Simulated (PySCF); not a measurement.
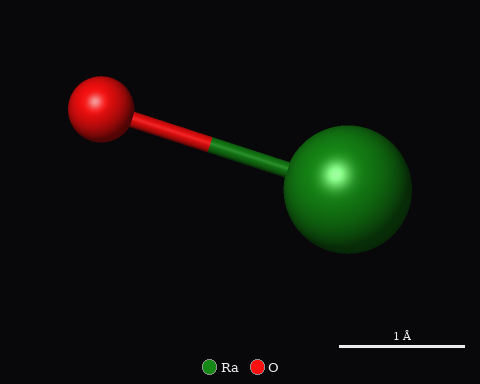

A diatomic species, drawn at its SCS-MP2/cc-pVTZ-DK/X2C bond length. Charge 0, singlet. Program: PySCF 2.14.0; spin-free X2C-1e, Gaussian nucleus.

Give the equilibrium distance, the harmonic wavenumber and the dissociation energy to ground-configuration atoms with BP86/cc-pVTZ-DK/X2C; HF/cc-pVTZ-DK/X2C; MP2/cc-pVTZ-DK/X2C; SCS-MP2/cc-pVTZ-DK/X2C; TPSS/cc-pVTZ-DK/X2C; r2SCAN/cc-pVTZ-DK/X2C; wB97M-V/cc-pVTZ-DK/X2C.

The species is RaO.

```csv
level,r_e (Å),ω_e (cm⁻¹),D_e (eV)
BP86/cc-pVTZ-DK/X2C,2.079,601,5.00
HF/cc-pVTZ-DK/X2C,2.047,675,0.82
MP2/cc-pVTZ-DK/X2C,2.074,614,4.66
SCS-MP2/cc-pVTZ-DK/X2C,2.076,615,4.35
TPSS/cc-pVTZ-DK/X2C,2.071,608,4.94
r2SCAN/cc-pVTZ-DK/X2C,2.052,631,4.96
wB97M-V/cc-pVTZ-DK/X2C,2.039,656,4.27
```
